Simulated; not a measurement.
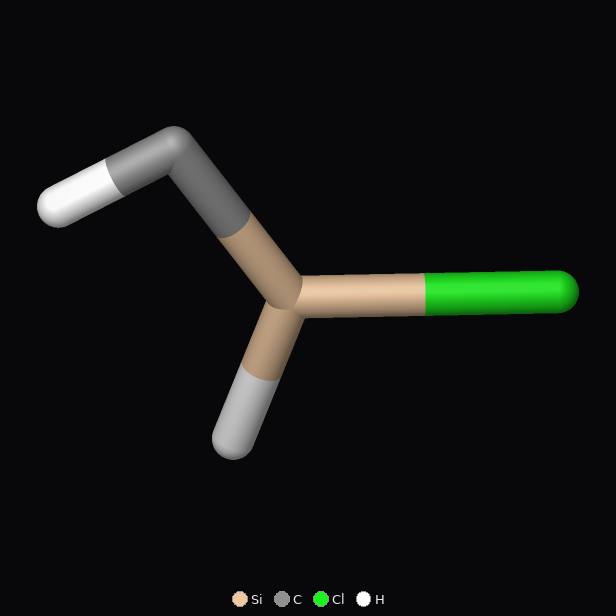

Starting geometry of the run.

The calculation was set up as follows.

```yaml
crystal:
  periodic: [false, false, false]
  atoms:
    - {symbol: Si, position_ang: [0.318700, -0.154161, 0.229261]}
    - {symbol: C, position_ang: [-0.396641, 0.709860, -1.128269]}
    - {symbol: Cl, position_ang: [2.418972, -0.399555, 0.485275]}
    - {symbol: H, position_ang: [-1.380502, 0.534001, -0.775152]}
    - {symbol: H, position_ang: [-0.317412, -0.799246, 1.322709]}
basis:
  gaussian: {orbitals: def2-SVPD}
total_charge: -1
hamiltonian: {xc: pbe, dispersion: d4}
relax: {f_tol: 0.03, max_steps: 250}
```

It was started with:

```sh
dft run in.yaml --threads 2 --pin off --events-out ev --progress --plain --max-ram 4352MiB
```

What the program printed (its end):

```
801 factors; their error is unknown
mean field -21451.52217080 eV, -788.3288994129 hartree, gradient 1.9e-5 eV, S^2 0.000000; 1 other end points of the search recorded, 0 dependent functions left out
the calculation of the forces begins
reference -21451.52221049 eV, -788.3289008717 hartree; 20, 20 occupied and 67, 67 virtual orbitals, 801 factors
Total energy: -21451.65457298 eV, -788.3337651033 hartree
Atom 0 at     0.238464    -0.168744     0.258748 Å, force     0.000654     0.002872    -0.005298 eV/Å
Atom 1 at    -0.371424     0.690028    -1.097822 Å, force     0.000286    -0.001735     0.002061 eV/Å
Atom 2 at     2.405979    -0.392181     0.475146 Å, force    -0.006935     0.000455     0.000202 eV/Å
Atom 3 at    -1.492380     0.697013    -1.033788 Å, force     0.003715    -0.000458     0.001350 eV/Å
Atom 4 at    -0.137522    -0.935217     1.531540 Å, force     0.002280    -0.001134     0.001686 eV/Å
Dipole moment:     0.396377    -0.410069     0.640459 e Å
```

Timing: the run behind this (5 atoms in its input) needed 5.5 s on 2 threads of Intel Xeon 6975P-C. The host was shared, and the program was a development build.
